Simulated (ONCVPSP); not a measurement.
# Pseudopotential generation for Cl: ONCV, PBE

Do these settings give a usable potential? It is generated, then checked for transferability, scattering, ghosts and hardness.

Method: ONCVPSP 4.0.1.1 (patched build), PBE, scalar-relativistic.

## 1. Starting point

The settings as typed:

```json
{"element": "chlorine (Cl, Z = 17)", "type": "optimised norm-conserving Vanderbilt (ONCV)", "frozen core": "[He]", "valence charge": "15", "reference configuration": "2s2 2p6 3s2 3p5", "partial waves": "2s+3s: rc 0.85 bohr, ncon 5, nbas 8, qcut 17.2 1/bohr, 3 projectors, debl 2.9 Ha; 2p+3p: rc 0.75 bohr, ncon 4, nbas 8, qcut 17.3 1/bohr, 2 projectors; d scattering state at 0.13 Ha: rc 0.70 bohr, ncon 5, nbas 9, qcut 14.1 1/bohr, 1 projector", "local potential": "polynomial inside 0.55 bohr (lpopt 5, dvloc0 0 Ha)", "core correction": "not asked for"}
```

An earlier all-electron run gives the scale for the radii.

All-electron outer shells of the reference configuration (PBE, scalar-relativistic, ld1.x):

```tsv
shell	level (eV)	outermost node (bohr)	outermost maximum (bohr)
1s	-2751.31	–	0.06
2s	-252.70	0.12	0.36
2p	-191.63	–	0.30
3s	-20.69	0.55	1.29
3p	-8.59	0.53	1.43
```

## 2. Generating the potential

Input file Cl.dat:

```
# ATOM AND REFERENCE CONFIGURATION
# atsym  z   nc   nv     iexc    psfile
  Cl 17.00    1    4        4      upf
#
#   n    l    f
    1    0    2.00
    2    0    2.00
    2    1    6.00
    3    0    2.00
    3    1    5.00
#
# PSEUDOPOTENTIAL AND OPTIMIZATION
# lmax
    2
#
#   l,   rc,      ep,       ncon, nbas, qcut
    0    0.85    0.00    5    8   17.20
    1    0.75    0.00    4    8   17.30
    2    0.70    0.13    5    9   14.10
#
# LOCAL POTENTIAL
# lloc, lpopt,  rc(5),   dvloc0
    4    5    0.55    0.00
#
# VANDERBILT-KLEINMAN-BYLANDER PROJECTORs
# l, nproj, debl
    0    3    2.90
    1    2    1.80
    2    1    1.50
#
# MODEL CORE CHARGE
# icmod, fcfact, rcfact
    0    0.00    0.00
#
# LOG DERIVATIVE ANALYSIS
# epsh1, epsh2, depsh
  -11.00    5.00    0.04
#
# OUTPUT GRID
# rlmax, drl
    6.00    0.01
#
# TEST CONFIGURATIONS
# ncnf
    4
# nvcnf
#   n    l    f
    4
    2    0    2.00
    2    1    6.00
    3    0    2.00
    3    1    4.00
#
    4
    2    0    2.00
    2    1    6.00
    3    0    2.00
    3    1    3.00
#
    4
    2    0    2.00
    2    1    6.00
    3    0    2.00
    3    1    2.00
#
    4
    2    0    2.00
    2    1    6.00
    3    0    1.00
    3    1    6.00
#
```

Run with:

```console
$ oncvpsp.x < Cl.dat > Cl.out
```

The output, Cl.out (without the consistency checks and plot data):

```text
ONCVPSP  (Optimized Norm-Conservinng Vanderbilt PSeudopotential)
scalar-relativistic version 4.0.1.1, modified

#   n    l    f        energy (Ha)
    1    0    2.00    -1.0110868E+02
    2    0    2.00    -9.2864454E+00
    2    1    6.00    -7.0422518E+00
    3    0    2.00    -7.6041725E-01
    3    1    5.00    -3.1586689E-01

Reference configufation results
  iterations    23
  all-electron total energy (Ha)   -4.61433302D+02

Begin loop to  construct optimized pseudo wave functions
and semi-local pseudopoentials for all angular momenta

   Wellstate for l =  0  n =  5
     eigenvalue =   2.1396
     asymptotic potential =   2.6396
     half-point radius =  3.3767

Calculating optimized projector #   1

 for l=   0

    Fraction of norm inside rc  0.967332
    Optimizing pswf for qcut=  17.20 a_B^-1,  ecut= 147.93 Ha
    Residual kinetic energy error=  3.44D-07 Ha

    Energy error per electron        Cutoff
         Ha          eV             Ha
         0.01000     0.27211       38.19
         0.00100     0.02721       80.34
         0.00010     0.00272      106.80
         0.00001     0.00027      125.29

Calculating optimized projector #   2

 for l=   0

    Fraction of norm inside rc  0.087565
    Optimizing pswf for qcut=  17.20 a_B^-1,  ecut= 147.93 Ha
    Residual kinetic energy error=  3.02D-07 Ha

    Energy error per electron        Cutoff
         Ha          eV             Ha
         0.01000     0.27211       31.77
         0.00100     0.02721       67.32
         0.00010     0.00272      101.11
         0.00001     0.00027      121.23

Calculating optimized projector #   3

 for l=   0

    Fraction of norm inside rc  0.030093
    Optimizing pswf for qcut=  17.20 a_B^-1,  ecut= 147.93 Ha
    Residual kinetic energy error=  8.89D-08 Ha

    Energy error per electron        Cutoff
         Ha          eV             Ha
         0.01000     0.27211       27.62
         0.00100     0.02721       40.15
         0.00010     0.00272       93.87
         0.00001     0.00027      116.43

Calculating optimized projector #   1

 for l=   1

    Fraction of norm inside rc  0.938132
    Optimizing pswf for qcut=  17.28 a_B^-1,  ecut= 149.31 Ha
    Residual kinetic energy error=  1.04D-04 Ha

    Energy error per electron        Cutoff
         Ha          eV             Ha
         0.01000     0.27211      114.61
         0.00100     0.02721      132.51
         0.00010     0.00272      151.00
         0.00001     0.00027      366.87

Calculating optimized projector #   2

 for l=   1

    Fraction of norm inside rc  0.042800
    Optimizing pswf for qcut=  17.28 a_B^-1,  ecut= 149.31 Ha
    Residual kinetic energy error=  7.08D-05 Ha

    Energy error per electron        Cutoff
         Ha          eV             Ha
         0.01000     0.27211      100.26
         0.00100     0.02721      125.52
         0.00010     0.00272      146.13
         0.00001     0.00027      305.23

   Wellstate for l =  2  n =  3
     eigenvalue =   0.1300
     asymptotic potential =   0.6300
     half-point radius = 12.8868

Calculating optimized projector #   1

 for l=   2

    Fraction of norm inside rc  0.002292
    Optimizing pswf for qcut=  14.09 a_B^-1,  ecut=  99.25 Ha
    Residual kinetic energy error=  1.19D-05 Ha

    Energy error per electron        Cutoff
         Ha          eV             Ha
         0.01000     0.27211       11.86
         0.00100     0.02721       37.80
         0.00010     0.00272       69.46
         0.00001     0.00027      102.26

Construct Vanderbilt / Kleinmman-Bylander projectors

B matrix Hermiticity error, ll=   0
   1   2    1.6642E-03
   1   3    1.2282E-03
   2   3   -1.3542E-04

  Orthonormal projector coefficients  2.2704E+01  5.2723E+00  7.6437E-01

B matrix Hermiticity error, ll=   1
   1   2    1.0036E-03

  Orthonormal projector coefficients -1.8313E+01 -5.9842E+00

Pseudoatom total energy -178.654883

Diagnostic tests using Vanderbilt-Kleinman-Bylander pseudopotentials
  1 or more projectors used as specified by nproj input data

   l    rcore       rmatch      e in        delta e   norm test  slope test

   0   0.8547753   0.8807281  -9.2864454   0.0000625   1.0003172   1.0002746
   0   0.8547753   0.8807281  -0.7604173   0.0000455   1.0000968   1.0000483
   0   0.8547753   0.8807281   2.1395828   0.0004393   1.0004072   1.0004072

   1   0.7538664   0.7767554  -7.0422518  -0.0000353   1.0002858   1.0003037
   1   0.7538664   0.7767554  -0.3158669   0.0000528   1.0001416   1.0001268

   2   0.7016469   0.7229504   0.1300000   0.0002416   1.0000083   1.0000083

 Testing for bound ghosts
   n   l    E NL Schr. Eq   E Basis Diag.   E Cutoff

   1   0       -9.286383       -9.286381    479.88
   2   0       -0.760372       -0.586870    479.88

   2   1       -7.042287       -7.042238    534.48
   3   1       -0.315814        0.187744    534.48

 Testing for highly-localized positive-energy ghosts
       l    <radius>/rc     E Basis Diag.   E Cutoff

Test configuration 0

   n   l     f        eae           eps        diff
   1   0  2.0000 -101.10868280
   2   0  2.0000   -9.28644538   -9.28638291    6.25D-05
   2   1  6.0000   -7.04225176   -7.04228710   -3.53D-05
   3   0  2.0000   -0.76041725   -0.76037177    4.55D-05
   3   1  5.0000   -0.31586689   -0.31581413    5.28D-05

    Total energies and differences
      AE_ref= -4.61433302D+02  AE_tst= -4.61433302D+02  dif=  0.00D+00
      PS_ref= -1.78654883D+02  PS_tst= -1.78654883D+02  dif=  2.84D-14
      PSP excitation error= -2.84D-14

Test configuration 1

   n   l     f        eae           eps        diff
   1   0  2.0000 -101.58997250
   2   0  2.0000   -9.75782389   -9.75760311    2.21D-04
   2   1  6.0000   -7.51474620   -7.51346113    1.29D-03
   3   0  2.0000   -1.17943899   -1.17940328    3.57D-05
   3   1  4.0000   -0.71388463   -0.71376577    1.19D-04

    Total energies and differences
      AE_ref= -4.61433302D+02  AE_tst= -4.60923400D+02  dif=  5.10D-01
      PS_ref= -1.78654883D+02  PS_tst= -1.78145016D+02  dif=  5.10D-01
      PSP excitation error=  3.68D-05

Test configuration 2

   n   l     f        eae           eps        diff
   1   0  2.0000 -102.16287788
   2   0  2.0000  -10.31132582  -10.31096129    3.65D-04
   2   1  6.0000   -8.07035097   -8.06677948    3.57D-03
   3   0  2.0000   -1.65066312   -1.65063339    2.97D-05
   3   1  3.0000   -1.16439521   -1.16412221    2.73D-04

    Total energies and differences
      AE_ref= -4.61433302D+02  AE_tst= -4.59988241D+02  dif=  1.45D+00
      PS_ref= -1.78654883D+02  PS_tst= -1.77209973D+02  dif=  1.44D+00
      PSP excitation error=  1.52D-04

Test configuration 3

   n   l     f        eae           eps        diff
   1   0  2.0000 -102.81896836
   2   0  2.0000  -10.93703232  -10.93651442    5.18D-04
   2   1  6.0000   -8.69929363   -8.69231213    6.98D-03
   3   0  2.0000   -2.16371979   -2.16366391    5.59D-05
   3   1  2.0000   -1.65791535   -1.65733711    5.78D-04

    Total energies and differences
      AE_ref= -4.61433302D+02  AE_tst= -4.58580469D+02  dif=  2.85D+00
      PS_ref= -1.78654883D+02  PS_tst= -1.75802511D+02  dif=  2.85D+00
      PSP excitation error=  4.62D-04

Test configuration 4

   n   l     f        eae           eps        diff
   1   0  2.0000 -101.15939060
   2   0  2.0000   -9.33659213   -9.33868657   -2.09D-03
   2   1  6.0000   -7.09176892   -7.09505498   -3.29D-03
   3   0  1.0000   -0.78450552   -0.78445120    5.43D-05
   3   1  6.0000   -0.33585091   -0.33583712    1.38D-05

    Total energies and differences
      AE_ref= -4.61433302D+02  AE_tst= -4.60986679D+02  dif=  4.47D-01
      PS_ref= -1.78654883D+02  PS_tst= -1.78208263D+02  dif=  4.47D-01
      PSP excitation error=  4.54D-06
```

Run time: 6.1 s. Hardware: 1 thread of Neoverse-N1, shared host.

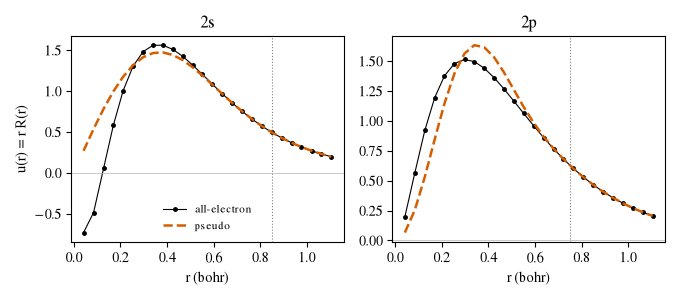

Bound waves of the atom and their pseudo partners (2s, 2p), with the matching radii dotted. The curves join 26 sampled radii.

## 3. Transferability, from the output's test configurations

Energies count from the reference configuration 2s2 2p6 3s2 3p5; the error is all-electron less pseudo.

```tsv
valence configuration	charge	ΔE all-electron (eV)	error AE − PS (meV)
2s2 2p6 3s2 3p4	+1	13.875	+1.0
2s2 2p6 3s2 3p3	+2	39.322	+4.1
2s2 2p6 3s2 3p2	+3	77.630	+13
2s2 2p6 3s1 3p6	0	12.153	+0.1
```

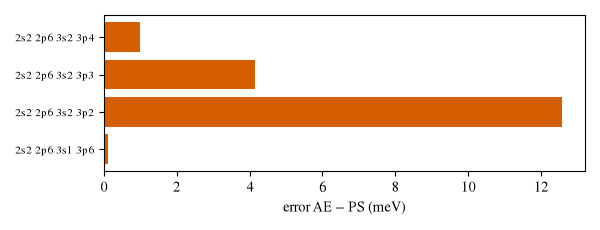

Error of the potential in each test configuration.

## 4. Logarithmic derivatives

Taken from the files of the generation run. The phase is arctan(r·R′/R) of the radial function R, unwrapped, with energies in Ha. A pole is an energy at which the radial function vanishes at the test radius. The pseudo phase is shifted by a multiple of π to meet the all-electron one at the reference energy. Levels narrower than the energy grid can be missing from the poles. The last column is the largest difference on the grid between −0.5 and +0.5 Ha.

```tsv
channel	radius (bohr)	reference (Ha)	poles AE	poles PS	window around the reference with phases within 0.05 rad (Ha)	largest difference near zero (rad)
s	0.87	-0.76	-8.44	-8.44	the whole range	0.000
p	0.76	-0.32	-5.69	-5.69	the whole range	0.000
d	0.71	0.13	none	none	the whole range	0.000
```

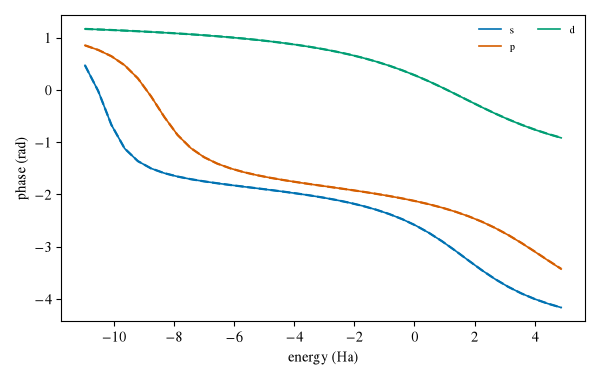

All-electron (solid) and pseudo (dashed) phases against energy.

## 5. Plane-wave cutoff and ghosts

Read off the output, the cutoffs (Ha) at which the residual kinetic energy of the hardest occupied pseudo-wave falls to 1 and 0.1 mHa per electron: 133 Ha and 151 Ha.

The program's own ghost test: no bound ghost flagged; no localised positive-energy state flagged.

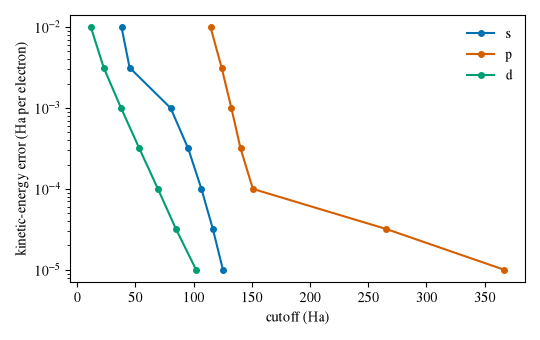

Convergence profile of the first projector's wave in each channel.

## 6. Outcome

| quantity | value |
| --- | --- |
| cutoffs for 1 and 0.1 mHa per electron, occupied waves | 133 Ha and 151 Ha |
| bound ghosts | none found |
| GHOST(+) flags | none at low energy |
| largest test error (AE − PS) | +13 meV, for 2s2 2p6 3s2 3p2 |
| largest phase difference near zero energy, channels read | 0.000 rad |

What this shows: The worst unpolarised test, 2s2 2p6 3s2 3p2, is off by 13 meV on 77.6 eV; by total energies transferability rates as good. By its cutoff, 133 Ha for the looser tolerance, it is very hard. It is free of bound ghosts as far as tested. Near zero energy the phases of the channels with partial waves agree within 0.001 rad. These are tests on the free atom; a crystal test is still owed.
